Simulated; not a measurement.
# Molecular dynamics of C$_{2}$H$_{9}$GaN$_{2}$ (part 2 of 3)

Continued. System: C$_{2}$H$_{9}$GaN$_{2}$, SMILES C[CH2][Ga]([NH2])[NH2]. Method: RKS r2SCAN/6-31G*. The geometry comes from this level: PBE0-D4/def2-TZVP.

Geometry of the input (Å):
```
C  -1.2921  1.4660  0.7382
C  0.1540  1.2377  0.3104
Ga 0.5308  -0.5925  -0.3031
N  -0.7573  -1.8820  -0.2386
N  2.1457  -1.1095  -0.9738
H  -1.9902  1.2781  -0.0822
H  -1.4601  2.4932  1.0760
H  -1.5785  0.8048  1.5606
H  0.4298  1.9262  -0.4948
H  0.8372  1.4635  1.1358
H  -0.6542  -2.8053  -0.6225
H  -1.7150  -1.6845  -0.0068
H  2.3840  -2.0652  -1.1761
H  2.9659  -0.5308  -0.9233
```

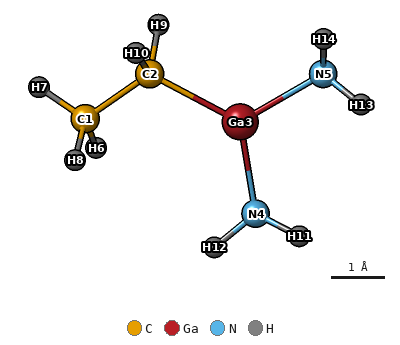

*The geometry at step 12 of the log (ball-and-stick view, seen at a tilt; atoms are numbered from 1 in the order of the input).*

Trajectory as extended XYZ, continued
```
14
Properties=species:S:1:pos:R:3:forces:R:3 step=4 time_fs=8.0 energy=-57568.32063 temperature=162.2
C    -1.2803    1.4802    0.7406   -0.4216   1.1499   0.0473
C     0.1420    1.2456    0.3095   -0.2734  -1.8501  -0.3078
Ga    0.5205   -0.5912   -0.2934    0.5531  -0.1066  -0.3552
N    -0.7325   -1.8932   -0.2808   -0.1011   0.1927   0.0409
N     2.1442   -1.1165   -1.0011    0.2019   0.5106   0.0800
H    -2.0135    1.2419   -0.0547    0.2709   0.1219   0.1884
H    -1.3639    2.5853    0.9646   -0.4271  -1.0005   0.1317
H    -1.5415    0.8788    1.6114   -0.1607   0.1068   0.2892
H     0.3868    1.9270   -0.4553    0.6044   0.9598  -1.2263
H     0.8642    1.3559    1.0863    0.5277   0.5434   1.0430
H    -0.5571   -2.8570   -0.5097   -0.1216  -0.1928   0.0029
H    -1.6615   -1.7049    0.0580   -0.2168  -0.2414   0.0123
H     2.5061   -2.0343   -1.1543   -0.5465  -1.0778  -0.1221
H     2.9868   -0.6088   -0.7978    0.1109   0.8841   0.1756
14
Properties=species:S:1:pos:R:3:forces:R:3 step=5 time_fs=10.0 energy=-57568.47918 temperature=243.2
C    -1.2801    1.4884    0.7424   -0.1573   0.2705   0.2712
C     0.1439    1.2397    0.3048    0.2473  -0.7756  -0.3962
Ga    0.5184   -0.5909   -0.2913    0.7502  -0.1984  -0.4542
N    -0.7270   -1.8952   -0.2909   -0.1009  -0.0596  -0.0520
N     2.1515   -1.1184   -1.0088    0.3581   0.3156   0.2684
H    -2.0003    1.2411   -0.0440   -0.0688  -0.0300  -0.0298
H    -1.3837    2.5574    0.9624   -0.3207   0.0465   0.1758
H    -1.5427    0.9212    1.6429   -0.0750  -0.0045   0.0059
H     0.4054    1.9471   -0.4750    0.2843   0.1730  -0.3546
H     0.8634    1.3674    1.1058    0.1739   0.4147   0.5000
H    -0.5543   -2.8683   -0.4750    0.0780  -0.2257  -0.0567
H    -1.6488   -1.7414    0.0659   -0.4973  -0.0015   0.1693
H     2.4497   -2.0888   -1.1515   -0.2966   0.4690   0.1850
H     2.9616   -0.5431   -0.7472   -0.3753  -0.3939  -0.2322
14
Properties=species:S:1:pos:R:3:forces:R:3 step=6 time_fs=12.0 energy=-57568.38243 temperature=198.0
C    -1.2805    1.4974    0.7452    0.0813  -0.7465   0.4141
C     0.1465    1.2312    0.2988    1.0861   0.7065  -0.1196
Ga    0.5167   -0.5908   -0.2895    0.9362  -0.2918  -0.5248
N    -0.7219   -1.8974   -0.3012   -0.8752  -0.6480   0.1421
N     2.1597   -1.1194   -1.0157   -0.3722   0.3638   0.3878
H    -1.9898    1.2393   -0.0345   -0.3519  -0.1730  -0.1892
H    -1.4158    2.5312    0.9670   -0.1939   1.1836   0.1981
H    -1.5467    0.9634    1.6746    0.0469  -0.1355  -0.3199
H     0.4350    1.9738   -0.5083   -0.1513  -0.7822   0.7022
H     0.8693    1.3948    1.1445   -0.4936   0.1261  -0.5249
H    -0.5486   -2.8882   -0.4423    0.1725   0.2213  -0.0470
H    -1.6550   -1.7779    0.0803    0.1258   0.1005  -0.0408
H     2.3819   -2.1253   -1.1417    0.1888   1.2068   0.3534
H     2.9220   -0.4924   -0.7054   -0.1994  -1.1317  -0.4315
14
Properties=species:S:1:pos:R:3:forces:R:3 step=7 time_fs=14.0 energy=-57568.30427 temperature=147.2
C    -1.2806    1.5040    0.7492   -0.1236  -0.1748   0.2304
C     0.1526    1.2250    0.2924    0.9740   1.3355   0.4302
Ga    0.5156   -0.5908   -0.2879    1.0223  -0.3890  -0.5612
N    -0.7191   -1.9014   -0.3111   -1.3044  -0.9158   0.3192
N     2.1669   -1.1194   -1.0216   -1.9480   0.9306   0.2407
H    -1.9927    1.2308   -0.0321   -0.2525  -0.1334   0.0245
H    -1.4553    2.5504    0.9792    0.1089   0.5788  -0.1194
H    -1.5490    1.0005    1.6942    0.1085  -0.3350  -0.3608
H     0.4588    1.9706   -0.5147   -0.3025  -0.8773   0.7914
H     0.8562    1.4271    1.1631   -0.5490  -0.1174  -0.8585
H    -0.5362   -2.8997   -0.4115    0.2530   0.3784  -0.0951
H    -1.6565   -1.8107    0.0931    0.4815   0.2158  -0.1815
H     2.3213   -2.1156   -1.1183    0.7429   0.2785   0.2822
H     2.8748   -0.4850   -0.6802    0.7887  -0.7748  -0.1423
14
Properties=species:S:1:pos:R:3:forces:R:3 step=8 time_fs=16.0 energy=-57568.28654 temperature=137.2
C    -1.2811    1.5101    0.7540   -0.4842   0.8095  -0.2460
C     0.1619    1.2231    0.2874   -0.1285   0.8429   0.9999
Ga    0.5150   -0.5910   -0.2867    0.9609  -0.4646  -0.5201
N    -0.7199   -1.9078   -0.3201   -0.8307  -0.6077   0.1823
N     2.1688   -1.1168   -1.0268   -2.8503   1.5449  -0.0397
H    -2.0052    1.2171   -0.0288    0.0301   0.0174   0.3471
H    -1.4907    2.5917    0.9868    0.4477  -0.5812  -0.4498
H    -1.5470    1.0249    1.6999    0.1087  -0.4896  -0.1481
H     0.4710    1.9337   -0.4909   -0.1016  -0.0744  -0.1167
H     0.8221    1.4549    1.1488    0.0511  -0.1719  -0.2905
H    -0.5141   -2.8967   -0.3843    0.3424   0.0252  -0.1689
H    -1.6395   -1.8352    0.0990    0.0056   0.3265   0.0171
H     2.2891   -2.0953   -1.0841    0.9758  -0.9769   0.1949
H     2.8577   -0.5073   -0.6604    1.4731  -0.2002   0.2384
14
Properties=species:S:1:pos:R:3:forces:R:3 step=9 time_fs=18.0 energy=-57568.31753 temperature=158.5
C    -1.2832    1.5188    0.7581   -0.4678   0.8739  -0.5706
C     0.1708    1.2238    0.2857   -1.5324  -0.1351   1.2277
Ga    0.5150   -0.5915   -0.2857    0.7985  -0.4863  -0.3652
N    -0.7230   -1.9160   -0.3286   -0.1393  -0.2594  -0.0680
N     2.1628   -1.1100   -1.0322   -1.4873   0.8725   0.2276
H    -2.0167    1.2042   -0.0123    0.1294   0.0874   0.3559
H    -1.5090    2.6109    0.9772    0.5573  -0.8707  -0.4615
H    -1.5410    1.0304    1.6999    0.1171  -0.4519   0.0155
H     0.4794    1.8940   -0.4714    0.2198   0.9157  -1.2403
H     0.7900    1.4762    1.1234    0.8745  -0.0357   0.7056
H    -0.4789   -2.8928   -0.3635    0.2915  -0.2012  -0.1659
H    -1.6223   -1.8472    0.1055   -0.5056   0.2989   0.2490
H     2.2943   -2.1124   -1.0424    0.6447   0.0265   0.1904
H     2.8970   -0.5373   -0.6314    0.4996  -0.6345  -0.1003
14
Properties=species:S:1:pos:R:3:forces:R:3 step=10 time_fs=20.0 energy=-57568.41785 temperature=212.6
C    -1.2868    1.5304    0.7602    0.0103  -0.1409  -0.4524
C     0.1748    1.2242    0.2878   -1.4190   0.4301   0.6489
Ga    0.5153   -0.5922   -0.2849    0.5762  -0.4511  -0.1434
N    -0.7266   -1.9249   -0.3374   -0.1627  -0.2486   0.0462
N     2.1527   -1.1008   -1.0369    0.4104  -0.2091   0.7180
H    -2.0232    1.1945    0.0180   -0.0318   0.0098   0.0025
H    -1.5059    2.5967    0.9500    0.3786  -0.0988  -0.1693
H    -1.5304    1.0187    1.7005    0.1604  -0.1678  -0.0549
H     0.4962    1.8893   -0.4995   -0.0524   0.4249  -0.6020
H     0.7912    1.4961    1.1249    0.8329  -0.0845   0.5953
H    -0.4324   -2.8965   -0.3490   -0.0120   0.0994  -0.0854
H    -1.6244   -1.8478    0.1217   -0.0427   0.0770   0.0357
H     2.3241   -2.1285   -0.9933    0.0326   1.0745  -0.0204
H     2.9555   -0.5916   -0.6062   -0.6806  -0.7147  -0.5186
14
Properties=species:S:1:pos:R:3:forces:R:3 step=11 time_fs=22.0 energy=-57568.38957 temperature=198.2
C    -1.2903    1.5415    0.7610    0.6261  -1.5481  -0.2549
C     0.1742    1.2259    0.2921   -0.3390   1.4837   0.2606
Ga    0.5160   -0.5932   -0.2842    0.3306  -0.3685   0.0451
N    -0.7305   -1.9345   -0.3460   -0.2366  -0.1204   0.2068
N     2.1437   -1.0921   -1.0396    1.1621  -0.6376   0.7981
H    -2.0309    1.1852    0.0484   -0.1863  -0.0774  -0.3612
H    -1.4884    2.5787    0.9161    0.0523   1.0669   0.2064
H    -1.5136    1.0006    1.6991    0.1598   0.2007  -0.1391
H     0.5110    1.9009   -0.5506   -0.4767  -0.4672   0.6484
H     0.8244    1.5128    1.1493    0.0336  -0.3443  -0.4438
H    -0.3863   -2.8964   -0.3378   -0.3202   0.2979  -0.0067
H    -1.6282   -1.8454    0.1392    0.4795  -0.1633  -0.2140
H     2.3553   -2.1034   -0.9449   -0.4893   0.5319  -0.3192
H     2.9880   -0.6735   -0.6008   -0.7962   0.1457  -0.4265
14
Properties=species:S:1:pos:R:3:forces:R:3 step=12 time_fs=24.0 energy=-57568.26479 temperature=127.0
C    -1.2919    1.5476    0.7609    0.7199  -1.3285  -0.2935
C     0.1725    1.2324    0.2972    0.1713   1.5007   0.0865
Ga    0.5169   -0.5944   -0.2835    0.0860  -0.2453   0.1650
N    -0.7352   -1.9445   -0.3541    0.2321   0.3521  -0.0038
N     2.1379   -1.0851   -1.0402    0.5795  -0.3417   0.3561
H    -2.0458    1.1729    0.0650   -0.0154   0.0272  -0.3586
H    -1.4688    2.6016    0.8902   -0.0444   0.6377   0.2983
H    -1.4907    0.9901    1.6923    0.0542   0.4038   0.0237
H     0.5076    1.8945   -0.5770   -0.5370  -0.6239   1.0230
H     0.8590    1.5164    1.1568   -0.4654  -0.4032  -0.9079
H    -0.3524   -2.8849   -0.3268   -0.3695  -0.0097   0.0391
H    -1.6136   -1.8493    0.1485    0.2006  -0.2463  -0.0448
H     2.3677   -2.0579   -0.9086   -0.7123  -1.0369  -0.4693
H     2.9901   -0.7498   -0.6118    0.1004   1.3140   0.0863
14
Properties=species:S:1:pos:R:3:forces:R:3 step=13 time_fs=26.0 energy=-57568.24884 temperature=114.9
C    -1.2911    1.5495    0.7599    0.5028  -0.0498  -0.5088
C     0.1713    1.2438    0.3025   -0.2315   0.4451   0.0279
Ga    0.5179   -0.5957   -0.2827   -0.1669  -0.0867   0.2633
N    -0.7392   -1.9535   -0.3622    0.8245   0.7549  -0.3741
N     2.1336   -1.0791   -1.0397    0.5666  -0.6032   0.2553
H    -2.0613    1.1617    0.0679    0.3249   0.2322  -0.1135
H    -1.4509    2.6489    0.8756   -0.0240  -0.7112   0.2188
H    -1.4657    0.9950    1.6864   -0.1174   0.3810   0.3367
H     0.4835    1.8643   -0.5643   -0.2191  -0.0213   0.3201
H     0.8757    1.5045    1.1294   -0.3157  -0.1769  -0.4496
H    -0.3326   -2.8738   -0.3143   -0.2495  -0.4104   0.0560
H    -1.5913   -1.8627    0.1561   -0.3985  -0.1891   0.3173
H     2.3529   -2.0520   -0.8903   -0.8023  -1.1326  -0.5427
H     2.9961   -0.7760   -0.6195    0.3063   1.5679   0.1934
14
Properties=species:S:1:pos:R:3:forces:R:3 step=14 time_fs=28.0 energy=-57568.28736 temperature=139.6
C    -1.2887    1.5512    0.7572    0.4682   0.4904  -0.3801
C     0.1695    1.2566    0.3080   -1.2187  -1.0827   0.0197
Ga    0.5187   -0.5971   -0.2817   -0.3782   0.0934   0.3414
N    -0.7409   -1.9604   -0.3713    0.6461   0.5864  -0.1946
N     2.1310   -1.0748   -1.0386    1.4576  -1.3954   0.6866
H    -2.0644    1.1593    0.0664    0.4429   0.2858   0.0215
H    -1.4339    2.6691    0.8693   -0.0931  -1.1312   0.1606
H    -1.4452    1.0146    1.6934   -0.2518   0.3137   0.3988
H     0.4511    1.8332   -0.5392    0.2640   0.9061  -0.9889
H     0.8804    1.4858    1.0847    0.3518   0.2051   0.5768
H    -0.3224   -2.8784   -0.2996   -0.2587  -0.2704   0.0243
H    -1.5842   -1.8833    0.1760   -0.1507  -0.1335   0.1685
H     2.3073   -2.0896   -0.8928   -0.6277   0.3914  -0.5815
H     3.0137   -0.7422   -0.6198   -0.6517   0.7409  -0.2533
14
Properties=species:S:1:pos:R:3:forces:R:3 step=15 time_fs=30.0 energy=-57568.36201 temperature=184.4
C    -1.2848    1.5545    0.7533    0.6438   0.0074   0.3152
C     0.1636    1.2659    0.3136   -1.0437  -1.3065  -0.6913
Ga    0.5194   -0.5984   -0.2806   -0.4654   0.2637   0.3276
N    -0.7408   -1.9657   -0.3810    0.1290   0.0764   0.3147
N     2.1323   -1.0742   -1.0356    1.1192  -1.2786   0.6613
H    -2.0505    1.1679    0.0658    0.2026   0.1082  -0.0876
H    -1.4203    2.6459    0.8692   -0.2271  -0.3187   0.1431
H    -1.4342    1.0462    1.7157   -0.2944   0.2753   0.0646
H     0.4287    1.8367   -0.5520    0.2547   0.7346  -0.7661
H     0.8986    1.4749    1.0621    0.4609   0.3737   0.8332
H    -0.3220   -2.8933   -0.2839   -0.3090   0.1433  -0.0718
H    -1.5828   -1.9091    0.2023    0.4319  -0.0277  -0.2503
H     2.2375   -2.1122   -0.9175    0.0020   1.0534  -0.4075
H     3.0065   -0.6798   -0.6298   -0.9045  -0.1045  -0.3850
14
Properties=species:S:1:pos:R:3:forces:R:3 step=16 time_fs=32.0 energy=-57568.37338 temperature=187.4
C    -1.2789    1.5578    0.7505    0.7502  -0.8229   0.9806
C     0.1545    1.2711    0.3169    0.4943  -0.4734  -1.3172
Ga    0.5198   -0.5996   -0.2793   -0.4622   0.3867   0.2260
N    -0.7404   -1.9709   -0.3899    0.0585  -0.1572   0.4453
N     2.1368   -1.0772   -1.0307   -0.5529  -0.1555   0.1195
H    -2.0288    1.1806    0.0618   -0.1513  -0.1325  -0.2497
H    -1.4155    2.6105    0.8746   -0.3434   1.0253   0.1282
H    -1.4345    1.0885    1.7405   -0.2731   0.1075  -0.2787
H     0.4159    1.8684   -0.5943   -0.0501  -0.1771   0.5758
H     0.9346    1.4783    1.0713   -0.4104   0.2334  -0.0105
H    -0.3335   -2.9028   -0.2710   -0.1339   0.1931  -0.1847
H    -1.5649   -1.9360    0.2191    0.3263   0.1772  -0.2605
H     2.1676   -2.0945   -0.9579    0.7245   0.1465  -0.1331
H     2.9646   -0.6213   -0.6546    0.0235  -0.3513  -0.0410
14
Properties=species:S:1:pos:R:3:forces:R:3 step=17 time_fs=34.0 energy=-57568.22737 temperature=112.5
C    -1.2705    1.5585    0.7507    0.2720  -0.2689   1.0709
C     0.1468    1.2748    0.3160    1.5068  -0.0555  -1.3037
Ga    0.5199   -0.6006   -0.2778   -0.4518   0.4057   0.1306
N    -0.7399   -1.9765   -0.3976    0.3596   0.0130   0.1618
N     2.1397   -1.0807   -1.0255   -2.0084   0.9984  -0.2892
H    -2.0128    1.1883    0.0482   -0.1960  -0.1634  -0.1097
H    -1.4238    2.6143    0.8849   -0.2263   0.8782  -0.0709
H    -1.4452    1.1350    1.7547   -0.2270  -0.2197  -0.2880
H     0.4013    1.8934   -0.6145   -0.1423  -0.5923   1.1065
H     0.9549    1.4907    1.0801   -0.9619   0.0951  -0.5624
H    -0.3501   -2.9049   -0.2651    0.1990  -0.1265  -0.2582
H    -1.5345   -1.9563    0.2259   -0.3135   0.3765   0.1207
H     2.1253   -2.0712   -1.0035    1.1469  -1.1051   0.0027
H     2.9234   -0.5761   -0.6811    1.0429  -0.2356   0.2889
14
Properties=species:S:1:pos:R:3:forces:R:3 step=18 time_fs=36.0 energy=-57568.24986 temperature=116.8
C    -1.2611    1.5583    0.7544   -0.6146   1.0767   0.6334
C     0.1440    1.2783    0.3110    1.3354  -0.3419  -0.8264
Ga    0.5198   -0.6014   -0.2763   -0.4463   0.3073   0.1057
N    -0.7383   -1.9820   -0.4048    0.3122   0.1127   0.1769
N     2.1371   -1.0814   -1.0210   -1.6444   0.5939  -0.0554
H    -2.0043    1.1898    0.0304    0.0303  -0.0046   0.2700
H    -1.4408    2.6518    0.8925    0.0782  -0.3625  -0.3425
H    -1.4647    1.1733    1.7579   -0.1609  -0.5205  -0.0587
H     0.3811    1.8958   -0.5924    0.0168  -0.2992   0.5058
H     0.9383    1.5068    1.0675   -0.6580   0.0808  -0.3369
H    -0.3591   -2.9119   -0.2691    0.3343  -0.2125  -0.2838
H    -1.5159   -1.9621    0.2375   -0.4282   0.4280   0.1585
H     2.1268   -2.0901   -1.0492    1.2425  -0.1286   0.0406
H     2.9221   -0.5398   -0.6965    0.6029  -0.7295   0.0126
14
Properties=species:S:1:pos:R:3:forces:R:3 step=19 time_fs=38.0 energy=-57568.27651 temperature=139.5
C    -1.2538    1.5616    0.7602   -1.2008   1.5153   0.2165
C     0.1455    1.2807    0.3032    0.2069  -1.2434  -0.0560
Ga    0.5194   -0.6020   -0.2747   -0.4462   0.1581   0.1221
N    -0.7359   -1.9873   -0.4116   -0.0994  -0.0329   0.6305
N     2.1299   -1.0804   -1.0168   -0.5279  -0.1825   0.1189
H    -1.9947    1.1911    0.0229    0.1141   0.0888   0.4526
H    -1.4549    2.6755    0.8870    0.2871  -0.9126  -0.4018
H    -1.4905    1.1917    1.7589   -0.0261  -0.6001   0.0314
H     0.3615    1.8867   -0.5508    0.3261   0.5438  -0.8963
H     0.8965    1.5260    1.0418    0.3131   0.2068   0.4921
H    -0.3554   -2.9271   -0.2840    0.1566   0.1487  -0.2591
H    -1.5137   -1.9515    0.2551    0.1192   0.2840  -0.2908
H     2.1760   -2.1141   -1.0935    0.9370   1.1100   0.1341
H     2.9439   -0.5313   -0.7115   -0.1598  -1.0839  -0.2943
```

A run of the calculation behind this (14 atoms in its input) took 86 s (wall time) on 4 threads of Arm Neoverse V2. The command was `dft run in.yaml --threads 4 --pin off --events-out ev --progress --plain --max-ram 10444MiB`. The host was shared, so the time is rough. The program was a development build.
